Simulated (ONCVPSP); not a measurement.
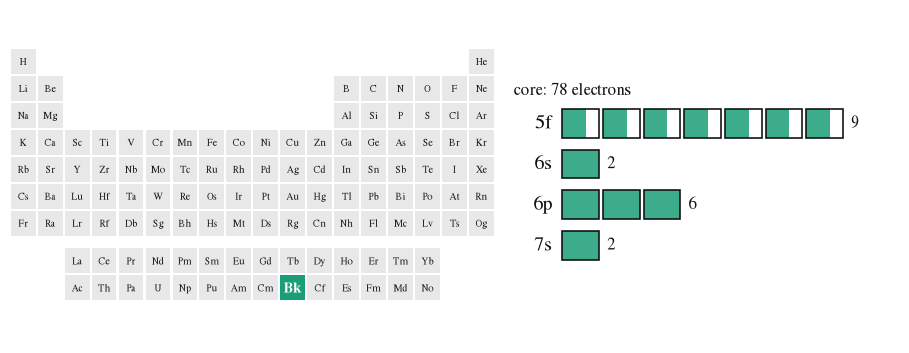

Left, the place of berkelium in the periodic table; right, the valence shells of the reference configuration: a box for each of the 2l + 1 orbitals, shaded by the share of the shell that is filled, with the electron count at the right.

# Run report: Bk, pseudopotential generation

- system: berkelium (Bk, Z = 97), core [Xe] 4f14 5d10, reference valence 5f9 6s2 6p6 7s2, valence charge 19.
- method: ONCV potential, PBE, scalar-relativistic, made with ONCVPSP 4.0.1

**Results in brief**

- outcome: generated
- cutoffs needed: 49 Ha and 67 Ha (the cutoffs at which the residual kinetic energy of the hardest occupied pseudo-wave falls to 1 and 0.1 mHa per electron)
- ghost test: no bound ghost flagged; GHOST(+) flagged for s at 105.1 eV, p at 254.8 eV
- configuration tests: 1 of 4 tests not solved
- largest excitation error among the tests solved: +61 meV (all-electron minus pseudo) for 5f8 6s2 6p6 7s2
- range over which the phases arctan(r R′/R) at the test radius agree within 0.05 rad (a looser test near the poles than one of phase shifts): s: up to about 3.6 Ha; p: over the whole range computed; d: up to about 3.2 Ha; f: up to about 2.8 Ha
- hardware: 1 CPU thread, shared host
- wall time: 8.5 s

**Remarks**

Warnings of the program, in the generation or the tests: wellstate: moderately localized bound state found for n= 6 l= 2; wellstate: negative energy specified for n= 7 l= 1.

**The input**
```
# ATOM AND REFERENCE CONFIGURATION
# atsym  z   nc   nv     iexc    psfile
  Bk 97.00   13    4        4      upf
#
#   n    l    f
    1    0    2.00
    2    0    2.00
    2    1    6.00
    3    0    2.00
    3    1    6.00
    3    2   10.00
    4    0    2.00
    4    1    6.00
    4    2   10.00
    4    3   14.00
    5    0    2.00
    5    1    6.00
    5    2   10.00
    5    3    9.00
    6    0    2.00
    6    1    6.00
    7    0    2.00
#
# PSEUDOPOTENTIAL AND OPTIMIZATION
# lmax
    3
#
#   l,   rc,      ep,       ncon, nbas, qcut
    0    1.90    0.00    4    8    6.00
    1    2.15    0.00    3    8    5.20
    2    2.25    0.16    4    8    4.00
    3    1.40    0.00    4    9   10.40
#
# LOCAL POTENTIAL
# lloc, lpopt,  rc(5),   dvloc0
    4    5    1.35    6.00
#
# VANDERBILT-KLEINMAN-BYLANDER PROJECTORs
# l, nproj, debl
    0    2    0.70
    1    3    0.40
    2    2    1.30
    3    1    2.90
#
# MODEL CORE CHARGE
# icmod, fcfact, rcfact
    0    0.00    0.00
#
# LOG DERIVATIVE ANALYSIS
# epsh1, epsh2, depsh
   -4.00    5.00    0.02
#
# OUTPUT GRID
# rlmax, drl
    6.00    0.01
#
# TEST CONFIGURATIONS
# ncnf
    4
# nvcnf
#   n    l    f
    4
    5    3    9.00
    6    0    2.00
    6    1    6.00
    7    0    1.00
#
    4
    5    3    9.00
    6    0    2.00
    6    1    6.00
    7    0    0.00
#
    4
    5    3    8.00
    6    0    2.00
    6    1    6.00
    7    0    0.00
#
    4
    5    3    8.00
    6    0    2.00
    6    1    6.00
    7    0    2.00
#
```

Launched with:
```bash
oncvpsp.x < Bk.dat > Bk.out
```

**Log (extracts)**
```
ONCVPSP  (Optimized Norm-Conservinng Vanderbilt PSeudopotential)
scalar-relativistic version 4.0.1

#   n    l    f        energy (Ha)
    1    0    2.00    -4.8645858E+03
    2    0    2.00    -9.2840977E+02
    2    1    6.00    -7.5479109E+02
    3    0    2.00    -2.3831511E+02
    3    1    6.00    -1.9077142E+02
    3    2   10.00    -1.5315464E+02
    4    0    2.00    -6.2551322E+01
    4    1    6.00    -4.7073531E+01
    4    2   10.00    -3.2757909E+01
    4    3   14.00    -1.8006729E+01
    5    0    2.00    -1.4174250E+01
    5    1    6.00    -9.2734779E+00
    5    2   10.00    -4.4606916E+00
    5    3    9.00    -1.3144074E-01
    6    0    2.00    -2.0012218E+00
    6    1    6.00    -8.7225414E-01
    7    0    2.00    -1.4471630E-01

Reference configufation results
  iterations    33
  all-electron total energy (Ha)   -3.20774464D+04

Begin loop to  construct optimized pseudo wave functions
and semi-local pseudopoentials for all angular momenta

Calculating optimized projector #   1

 for l=   0

    Fraction of norm inside rc  0.904190
    Optimizing pswf for qcut=   6.01 a_B^-1,  ecut=  18.04 Ha
    Residual kinetic energy error=  2.63D-05 Ha

    Energy error per electron        Cutoff
         Ha          eV             Ha
         0.01000     0.27211       11.25
         0.00100     0.02721       14.24
         0.00010     0.00272       16.68
         0.00001     0.00027       31.28

Calculating optimized projector #   2

 for l=   0

    Fraction of norm inside rc  0.041064
    Optimizing pswf for qcut=   6.01 a_B^-1,  ecut=  18.04 Ha
    Residual kinetic energy error=  1.11D-05 Ha

    Energy error per electron        Cutoff
         Ha          eV             Ha
         0.01000     0.27211        8.67
         0.00100     0.02721       12.80
         0.00010     0.00272       15.70
         0.00001     0.00027       18.46

WARNING wellstate: negative energy specified for n= 7 l=  1
WARNING scattering state with energy  0.25000000
WARNING will be used for the first projector

   Wellstate for l =  1  n =  7
     eigenvalue =   0.2500
     asymptotic potential =   0.7500
     half-point radius =  4.5732

   Wellstate for l =  1  n =  8
     eigenvalue =   0.6500
     asymptotic potential =   1.1500
     half-point radius =  6.4004

Calculating optimized projector #   1

 for l=   1

    Fraction of norm inside rc  0.812675
    Optimizing pswf for qcut=   5.20 a_B^-1,  ecut=  13.52 Ha
    Residual kinetic energy error=  1.80D-05 Ha

    Energy error per electron        Cutoff
         Ha          eV             Ha
         0.01000     0.27211        4.23
         0.00100     0.02721        8.44
         0.00010     0.00272       11.53
         0.00001     0.00027       22.29

Calculating optimized projector #   2

 for l=   1

    Fraction of norm inside rc  0.100184
    Optimizing pswf for qcut=   5.20 a_B^-1,  ecut=  13.52 Ha
    Residual kinetic energy error=  2.12D-05 Ha

    Energy error per electron        Cutoff
         Ha          eV             Ha
         0.01000     0.27211        3.88
         0.00100     0.02721        8.21
         0.00010     0.00272       11.76
         0.00001     0.00027       16.56

Calculating optimized projector #   3

 for l=   1

    Fraction of norm inside rc  0.062442
    Optimizing pswf for qcut=   5.20 a_B^-1,  ecut=  13.52 Ha
    Residual kinetic energy error=  2.43D-05 Ha

    Energy error per electron        Cutoff
         Ha          eV             Ha
         0.01000     0.27211        3.88
         0.00100     0.02721        8.21
         0.00010     0.00272       11.90
         0.00001     0.00027       15.99

WARNING wellstate: moderately localized bound state found for n= 6 l=  2
WARNING scattering state with energy  0.05000000
WARNING will be used for the first projector

   Wellstate for l =  2  n =  6
     eigenvalue =   0.0500
     asymptotic potential =   0.5500
     half-point radius =  4.0513

   Wellstate for l =  2  n =  7
     eigenvalue =   1.3500
     asymptotic potential =   1.8500
     half-point radius =  3.5094

Calculating optimized projector #   1

 for l=   2

    Fraction of norm inside rc  0.417147
    Optimizing pswf for qcut=   4.00 a_B^-1,  ecut=   8.00 Ha
    Residual kinetic energy error=  5.86D-05 Ha

    Energy error per electron        Cutoff
         Ha          eV             Ha
         0.01000     0.27211        4.32
         0.00100     0.02721        5.87
         0.00010     0.00272        7.58
         0.00001     0.00027       38.00

Calculating optimized projector #   2

 for l=   2

    Fraction of norm inside rc  0.269637
    Optimizing pswf for qcut=   4.00 a_B^-1,  ecut=   8.00 Ha
    Residual kinetic energy error=  6.03D-05 Ha

    Energy error per electron        Cutoff
         Ha          eV             Ha
         0.01000     0.27211        5.15
         0.00100     0.02721        6.28
         0.00010     0.00272        7.68
         0.00001     0.00027       29.94

Calculating optimized projector #   1

 for l=   3

    Fraction of norm inside rc  0.695956
    Optimizing pswf for qcut=  10.39 a_B^-1,  ecut=  53.95 Ha
    Residual kinetic energy error=  1.76D-04 Ha

    Energy error per electron        Cutoff
         Ha          eV             Ha
         0.01000     0.27211       42.12
         0.00100     0.02721       48.95
         0.00010     0.00272       66.76
         0.00001     0.00027      174.55

Construct Vanderbilt / Kleinmman-Bylander projectors

B matrix Hermiticity error, ll=   0
   1   2    1.9808E-04

  Orthonormal projector coefficients  8.4202E+00  1.0150E+00

B matrix Hermiticity error, ll=   1
   1   2    1.2650E-04
   1   3   -1.4082E-04
   2   3    1.8641E-05

  Orthonormal projector coefficients  8.9308E+00  3.1004E+00  7.1776E-01

B matrix Hermiticity error, ll=   2
   1   2    1.3723E-04

  Orthonormal projector coefficients  3.3925E+00  5.1311E-01

Pseudoatom total energy -110.099412

Diagnostic tests using Vanderbilt-Kleinman-Bylander pseudopotentials
  1 or more projectors used as specified by nproj input data

   l    rcore       rmatch      e in        delta e   norm test  slope test

   0   1.9040176   1.9618277  -2.0012218   0.0000002   1.0001748   1.0001742
   0   1.9040176   1.9618277  -0.1447163   0.0000027   1.0000442   1.0000375

   1   2.1588802   2.2244285  -0.8722541   0.0000313   1.0001323   1.0001745
   1   2.1588802   2.2244285   0.2500000   0.0000009   1.0002631   1.0002631
   1   2.1588802   2.2244285   0.6500000   0.0000191   1.0002638   1.0002638

   2   2.2512017   2.3195531   0.0500000   0.0000026   1.0000952   1.0000952
   2   2.2512017   2.3195531   1.3500000   0.0000011   1.0002431   1.0002431

   3   1.4033756   1.4459852  -0.1314407   0.0000087   1.0000060   0.9999919

 Testing for bound ghosts
   n   l    E NL Schr. Eq   E Basis Diag.   E Cutoff

   1   0       -2.001222       -2.001218     72.82
   2   0       -0.144714       -0.083232     72.82

   2   1       -0.872223       -0.872237     84.95

   3   2       -0.032959       -0.013070     67.76

   4   3       -0.131432       -0.127093    197.37

 Testing for highly-localized positive-energy ghosts
       l    <radius>/rc     E Basis Diag.   E Cutoff

       0        0.481957        3.862141     72.82  WARNING - GHOST(+)

       1        0.974056        9.364086     84.95  WARNING - GHOST(+)

Test configuration 0

   n   l     f        eae           eps        diff
   1   0  2.0000-4864.58584442
   2   0  2.0000 -928.40977133
   2   1  6.0000 -754.79109280
   3   0  2.0000 -238.31510561
   3   1  6.0000 -190.77141757
   3   2 10.0000 -153.15464491
   4   0  2.0000  -62.55132195
   4   1  6.0000  -47.07353078
   4   2 10.0000  -32.75790856
   4   3 14.0000  -18.00672902
   5   0  2.0000  -14.17424975
   5   1  6.0000   -9.27347793
   5   2 10.0000   -4.46069164
   5   3  9.0000   -0.13144074   -0.13143204    8.70D-06
   6   0  2.0000   -2.00122181   -2.00122164    1.71D-07
   6   1  6.0000   -0.87225414   -0.87222280    3.13D-05
   7   0  2.0000   -0.14471630   -0.14471359    2.71D-06

    Total energies and differences
      AE_ref= -3.20774464D+04  AE_tst= -3.20774464D+04  dif=  0.00D+00
      PS_ref= -1.10099412D+02  PS_tst= -1.10099412D+02  dif= -1.02D-12
      PSP excitation error=  1.02D-12

Test configuration 1

   n   l     f        eae           eps        diff
   1   0  2.0000-4864.82553580
   2   0  2.0000 -928.64849534
   2   1  6.0000 -755.02983899
   3   0  2.0000 -238.55297751
   3   1  6.0000 -191.00928573
   3   2 10.0000 -153.39253749
   4   0  2.0000  -62.78932500
   4   1  6.0000  -47.31155347
   4   2 10.0000  -32.99592215
   4   3 14.0000  -18.24465272
   5   0  2.0000  -14.41235952
   5   1  6.0000   -9.51180333
   5   2 10.0000   -4.69942505
   5   3  9.0000   -0.37084121   -0.37088475   -4.35D-05
   6   0  2.0000   -2.24254103   -2.24245081    9.02D-05
   6   1  6.0000   -1.11325092   -1.11306263    1.88D-04
   7   0  1.0000   -0.33977471   -0.33975666    1.80D-05

    Total energies and differences
      AE_ref= -3.20774464D+04  AE_tst= -3.20772066D+04  dif=  2.40D-01
      PS_ref= -1.10099412D+02  PS_tst= -1.09859439D+02  dif=  2.40D-01
      PSP excitation error= -1.79D-04

Test configuration 2

   n   l     f        eae           eps        diff
   1   0  2.0000-4865.10353530
   2   0  2.0000 -928.92500109
   2   1  6.0000 -755.30637056
   3   0  2.0000 -238.82821329
   3   1  6.0000 -191.28451380
   3   2 10.0000 -153.66780220
   4   0  2.0000  -63.06472968
   4   1  6.0000  -47.58697931
   4   2 10.0000  -33.27133011
   4   3 14.0000  -18.51992981
   5   0  2.0000  -14.68782850
   5   1  6.0000   -9.78754103
   5   2 10.0000   -4.97565753
   5   3  9.0000   -0.64713203   -0.64723785   -1.06D-04
   6   0  2.0000   -2.52149777   -2.52127982    2.18D-04
   6   1  6.0000   -1.38999917   -1.38956290    4.36D-04

    Total energies and differences
      AE_ref= -3.20774464D+04  AE_tst= -3.20767591D+04  dif=  6.87D-01
      PS_ref= -1.10099412D+02  PS_tst= -1.09411603D+02  dif=  6.88D-01
      PSP excitation error= -4.60D-04

Test configuration 3

psatom: WARNING lschvkbb convergence error n,l,iter=   4   3   5
ea(ii),et,emin,emax -1.579282E-01 -1.737210E-01 -1.737210E-01 -1.737210E-01
run_config: WARNING for fully non-local PS atom, stg. 1
 WARNING no output for configuration 4

Test configuration 4

   n   l     f        eae           eps        diff
   1   0  2.0000-4865.05323520
   2   0  2.0000 -928.88631349
   2   1  6.0000 -755.26721033
   3   0  2.0000 -238.80080573
   3   1  6.0000 -191.25712497
   3   2 10.0000 -153.64008221
   4   0  2.0000  -63.03565438
   4   1  6.0000  -47.55755058
   4   2 10.0000  -33.24195951
   4   3 14.0000  -18.49175173
   5   0  2.0000  -14.65636795
   5   1  6.0000   -9.75236571
   5   2 10.0000   -4.93286801
   5   3  8.0000   -0.56669534   -0.56563739    1.06D-03
   6   0  2.0000   -2.42536771   -2.42649524   -1.13D-03
   6   1  6.0000   -1.26132594   -1.26300472   -1.68D-03
   7   0  2.0000   -0.39138953   -0.39144181   -5.23D-05

    Total energies and differences
      AE_ref= -3.20774464D+04  AE_tst= -3.20771035D+04  dif=  3.43D-01
      PS_ref= -1.10099412D+02  PS_tst= -1.09758755D+02  dif=  3.41D-01
      PSP excitation error=  2.24D-03
```

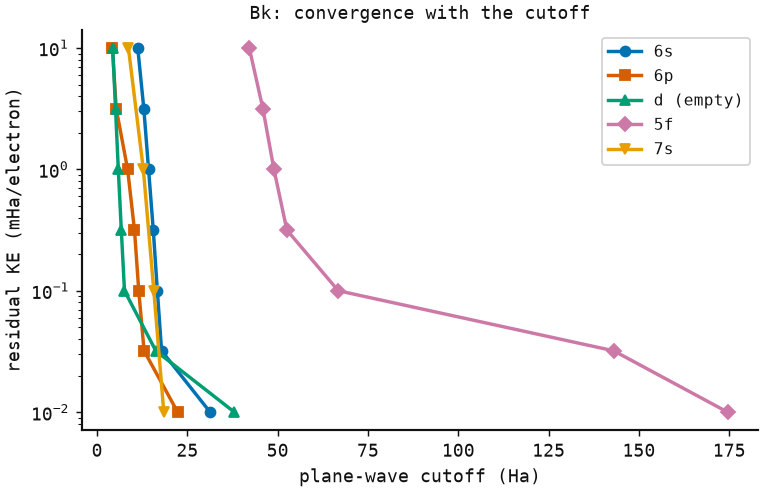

Residual kinetic energy of the pseudo-waves (the first of each channel, and further valence shells) beyond the plane-wave cutoff, as the generator prints it.

- Cutoffs for the occupied states: 49 Ha for 1 mHa and 67 Ha for 0.1 mHa per electron. The first is set by 5f.
- Cutoffs for 1 mHa per electron: 5f: 49 Ha; 6s: 14 Ha; 7s: 13 Ha; 6p: 8.4 Ha; d (empty): 5.9 Ha.
- Hardest wave at 1 mHa per electron: 5f, with rc = 1.40 bohr and qcut = 10.4 1/bohr. The optimisation minimises, but can't always remove, the kinetic energy above qcut²/2 = 54.1 Ha, and a larger rc would as a rule soften the wave at some cost in transferability.

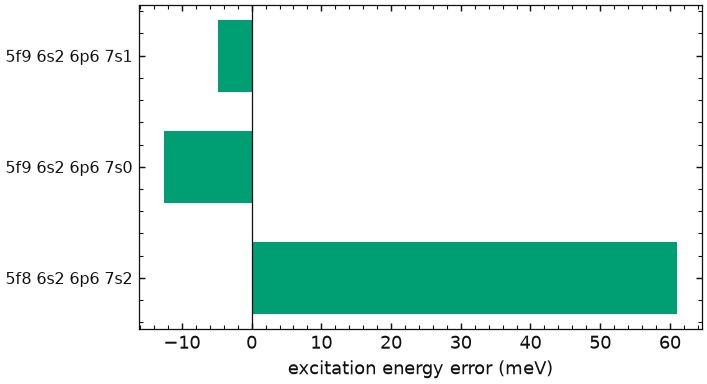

Errors, all-electron minus pseudo, of the energies of valence configurations relative to the unpolarised reference 5f9 6s2 6p6 7s2. Not all tests gave a result: 1 of 4 tests not solved.

- Worst configuration: 5f8 6s2 6p6 7s2 (charge +1): the error is +61 meV on an all-electron energy of +9.33 eV relative to the reference, or 0.65 %.
- Errors in meV: 5f9 6s2 6p6 7s1: -4.9; 5f9 6s2 6p6 7s0: -13; 5f8 6s2 6p6 7s2: +61.
- Configurations within 10 meV and within 50 meV: 1 and 2 of 3.

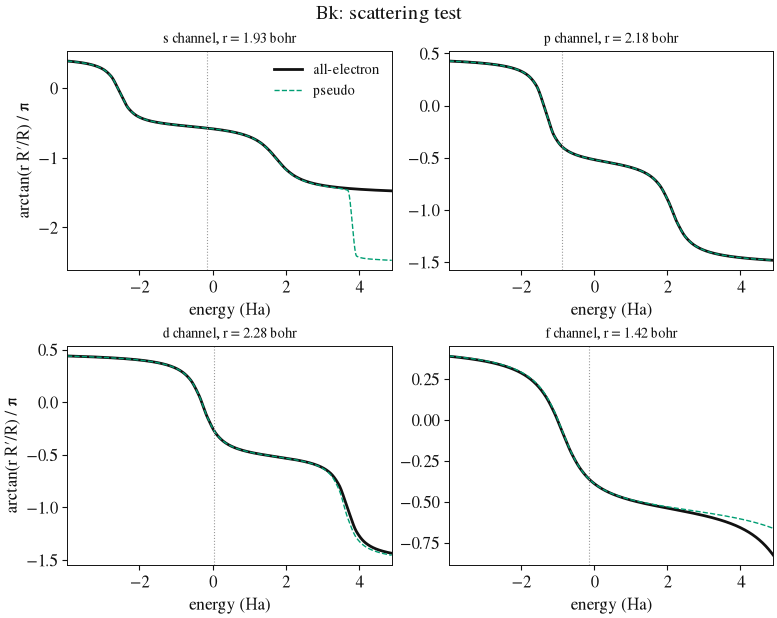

Unwrapped phase arctan(r R′/R) in units of π against energy, all-electron (solid) and pseudo (dashed); the pseudo phase is matched to the all-electron one at the reference energy. Here R(r) is the radial function. A near-vertical step is a level narrower than the spacing of the points behind the curves. The dotted line marks the reference energy of the channel.

- Range over which the phases agree within 0.05 rad: s: up to about 3.6 Ha; p: over the whole range drawn; d: up to about 3.2 Ha; f: up to about 2.8 Ha.
- Ghost states: Going away from the reference energies, the phases part by more than π/2 in: s at about 3.8 Ha (above its reference energy, pseudo phase lower, at the flagged ghost). Such a step is either a state that only one of the two atoms has or an ordinary level shifted in energy. The separate test gives: no bound ghost flagged; GHOST(+) flagged for s at 105.1 eV, p at 254.8 eV.

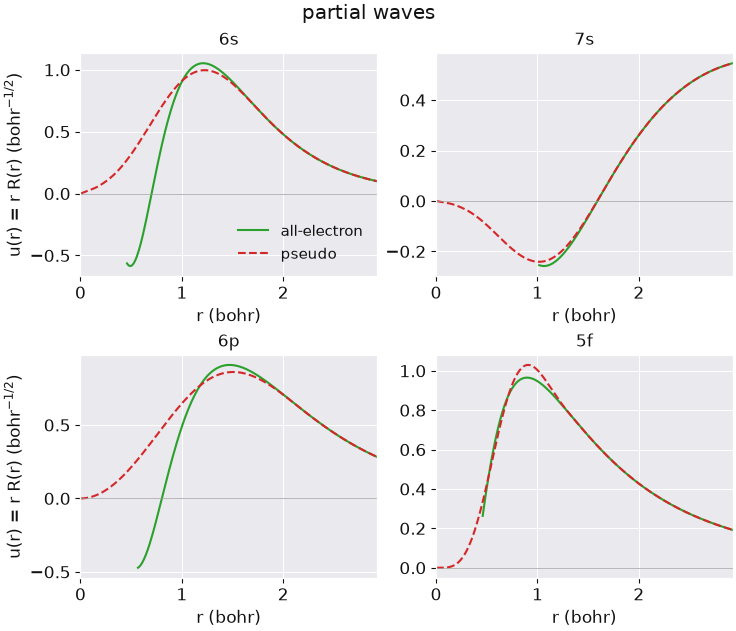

Pseudo-waves (dashed) against the all-electron radial functions (solid). The innermost oscillations of some all-electron curves aren't drawn. Reference configuration 5f9 6s2 6p6 7s2.

- Matching radii: 6s at 1.90 bohr; 7s at 1.90 bohr; 6p at 2.15 bohr; 5f at 1.40 bohr. The curves merge smoothly, so the plot gives these only roughly.
- Nodes of the pseudo-waves: 6s has no node; 7s has a node at about 1.6 bohr; 6p has no node; 5f has no node. A node in 7s is expected, since a lower shell of the same l is also in the valence and the two must stay orthogonal.
- Cutoffs needed: 49 Ha (loose) and 67 Ha (tight), as the cutoffs at which the residual kinetic energy of the hardest occupied pseudo-wave falls to 1 and 0.1 mHa per electron.
